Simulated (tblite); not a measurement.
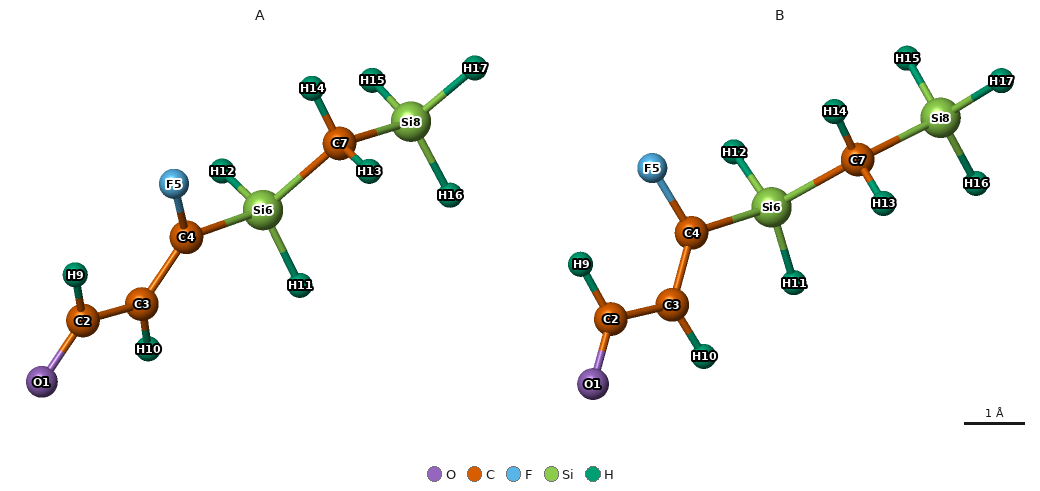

Two geometries of C4H9FOSi2, drawn at one scale. One is the start of a relaxation, the other its converged end. A ball-and-stick model, seen from a free direction.

Computed with tblite, GFN2-xTB geometry optimisation, gas phase. 

> Which of the two is the end point?

Structure B is the relaxed one. The energy falls by 6.37 kcal/mol in 148 geometry steps. The atom that moves furthest after the best rigid fit is F5 (1.11 Å). Largest moves by element: F 1.11 Å, H 0.88 Å, O 0.84 Å, C 0.39 Å, Si 0.38 Å. Near-neighbour distances that change, for instance: C7–Si8 1.835 → 1.905 Å, C4–Si6 1.851 → 1.907 Å, Si6–C7 1.848 → 1.895 Å, O1–C2 1.234 → 1.206 Å. Bond angles that change, for instance: Si6–C7–Si8 106.2° → 114.8°, C4–C3–H10 122.9° → 118.3°, H11–Si6–H12 107.8° → 111.9°. Among other motions, groups turn about C4–Si6 by about 50°.

The GFN2-xTB geometry optimisation behind this (17 atoms in its input) took 2 s of wall time on one thread of Arm Neoverse N1, with a peak memory of 0.18 GiB. The host was shared with other jobs, which can slow a run.
